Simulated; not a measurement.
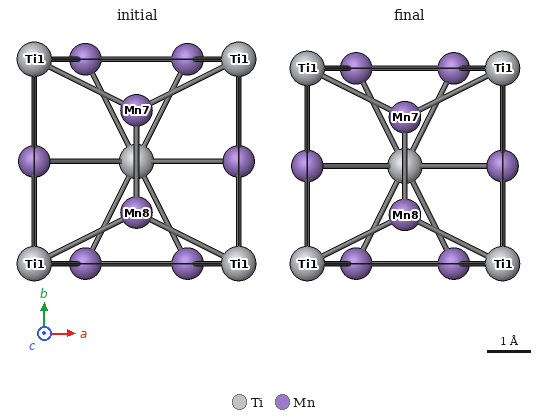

The structure of solid TiMn₃ (built on the A15_223 type) (coarse preliminary run) before (left) and after (right) a relaxation, at one scale.

Style: ball-and-stick. Shown: the cell of the calculation, along the c axis.

Case: A15 type (Pm-3n, No. 223).

The calculation used DFT PBE, scalar-relativistic, plane waves, PAW.

Input file:
```yaml
crystal:
  lattice:
    - [4.8074888492, 0.0, 0.0]
    - [0.0, 4.8074888492, 0.0]
    - [0.0, 0.0, 4.8074888492]
  atoms:
    - { symbol: Ti, position: [0.0, 0.0, 0.0], spin: -0.26 }
    - { symbol: Ti, position: [0.5, 0.5, 0.5], spin: -0.26 }
    - { symbol: Mn, position: [0.0, 0.5, 0.25], spin: 1.17 }
    - { symbol: Mn, position: [0.0, 0.5, 0.75], spin: 1.17 }
    - { symbol: Mn, position: [0.25, 0.0, 0.5], spin: 1.17 }
    - { symbol: Mn, position: [0.75, 0.0, 0.5], spin: 1.17 }
    - { symbol: Mn, position: [0.5, 0.75, 0.0], spin: 1.17 }
    - { symbol: Mn, position: [0.5, 0.25, 0.0], spin: 1.17 }
basis:
  ecutwfc: 420
kpoints:
  mp_grid: { grid: [4, 4, 4] }
hamiltonian:
  xc: pbe
scf:
  occupations: { method: gaussian, width: 0.1 }
  lower_state_search: "off"
output:
  forces: true
  stress: true
  eigenvalues: true
  populations: true
magnetization:
  spin_polarized: true
relax:
  adjacent_minimum: "off"
  f_tol: 0.04
  max_steps: 70
  cell: { stress_tol: 0.4 }
```

Launched with:
```bash
dft run input.yaml --threads 1 --pin off --max-ram 2560MiB --backend cpu --events-out ev --progress --plain --runs-dir out
```

**Summarise the run.**

The energy falls by 139 meV per atom in 1 accepted move (2 points after the start). All forces vanish by symmetry, so only the cell relaxes. Pressure: −19.27 GPa at the start and 0.15 GPa at the end. At 1 point the geometry stayed and the basis and grid were re-selected for the new cell (energy shift of 0.5 meV per atom at most each time). The atoms keep their places relative to the cell (all moves are under 0.005 Å). Cell: a = b = c 4.807 → 4.593 Å (−4.5 %). Volume −12.8 %. Some distances before and after: Ti1–Mn3 2.687 → 2.568 Å, Mn3–Mn4 2.404 → 2.297 Å. The space group stays Pm-3n (No. 223). The program noted that the starting moments weren't kept. The run may lie on a higher electronic state than the lowest, so the end point isn't shown to be the ground-state structure. Cost: 74 s on 1 thread of Arm Neoverse V1 (shared host), peak memory 0.5 GiB.
